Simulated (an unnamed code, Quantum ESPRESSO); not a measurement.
# In2S2, 2 layers, AA' stacking: the dipole at a withheld member of a series

How the rows were computed: Quantum ESPRESSO 7.5, PBE, GBRV ultrasoft. Cell and atoms are relaxed without a field with a D3(BJ) correction and then held. Sawtooth field with dipole correction, 17 Å of vacuum in the starting cell, Fermi-Dirac smearing of 0.002 Ry; bands along a path at each field. The series steps the field along the normal.

| field along the normal | dipole (e Å) |
| --- | --- |
| 0 V/Å | −0.000 |
| 0.05 V/Å | 0.049 |
| 0.2 V/Å | 0.197 |
| 0.3 V/Å | 0.296 |
| 0.4 V/Å | 0.394 |

One more run was made and is withheld. What is the dipole at 0.1 V/Å?

**Worked estimate.** The rows at 0.05 V/Å and 0.2 V/Å give a slope of (0.197 − (0.049))/(0.2 − (0.05)) = 0.9867, so a straight line gives 0.098 e Å. A parabola through these and the row at 0 V/Å gives 0.098 e Å.

**Check.** 0.098 e Å. The line misses by 0.000 and the parabola by 0.000 e Å. Both misses are under 5 % of the step from the nearer row.

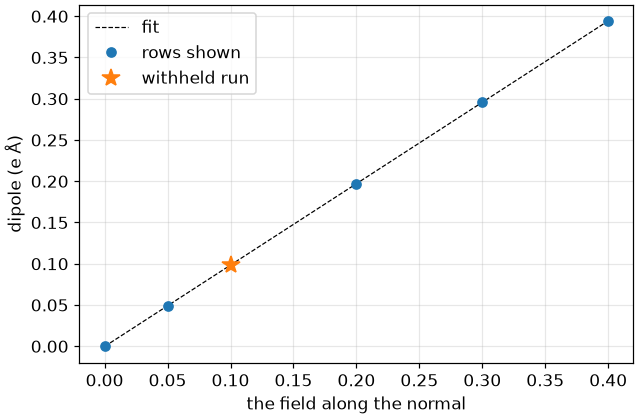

The rows shown, the fit and the withheld run.

**Limits.** Ions are held; semilocal gaps are too small; in strong fields empty levels can belong to the vacuum; one stacking. Members without a usable value, or on the other side of zero field or charge, are not listed.

Measured cost of this study's runs, whether or not they are used above (PBE, InS, 8 atoms), all on 4 MPI ranks of Arm Neoverse V2, shared host:

| program | run | k-mesh | cutoff | runs | wall time |
| --- | --- | --- | --- | --- | --- |
| Quantum ESPRESSO's pw.x | SCF | 6×6×1 | 40 Ry | 11 | 64 s to 2.5 min each |
| Quantum ESPRESSO's pp.x | post-processing | – | – | 11 | 1.1 to 1.2 s each |
| Quantum ESPRESSO's pw.x | bands at fixed density | – | 40 Ry | 11 | 64 to 72 s each |

Each time is that of one step. Some steps read the files of earlier runs, which need not all be listed here.
